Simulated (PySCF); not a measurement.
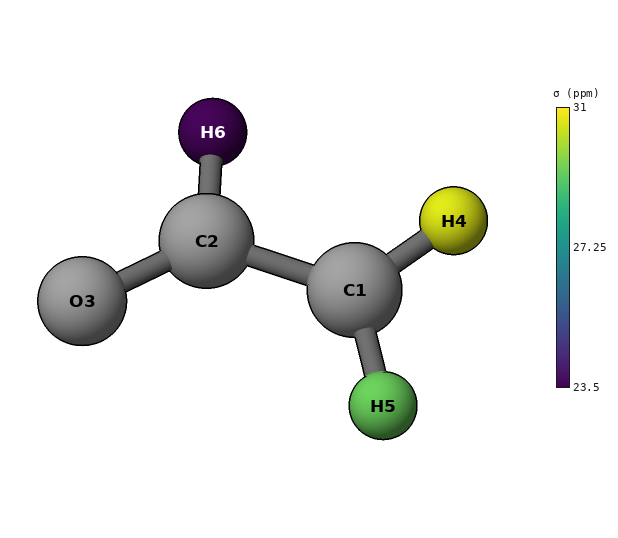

Atoms are coloured by their isotropic NMR shieldings (H only, the others grey). Charge −1, singlet. Geometry: a frame of a GFN2-xTB molecular-dynamics simulation, not a minimum. Level of theory: GIAO PBE0/pcSseg-1 NMR shielding, non-relativistic, gas phase (PySCF 2.14.0).

Give the isotropic NMR shieldings of the H atoms atom by atom.

```json
{"atom": "H4", "σ (ppm)": "30.58"}
{"atom": "H5", "σ (ppm)": "29.28"}
{"atom": "H6", "σ (ppm)": "23.61"}
```

The PBE0/pcSseg-1 NMR shielding run behind this (6 atoms in its input) took 4.9 s on one thread (processor not recorded).
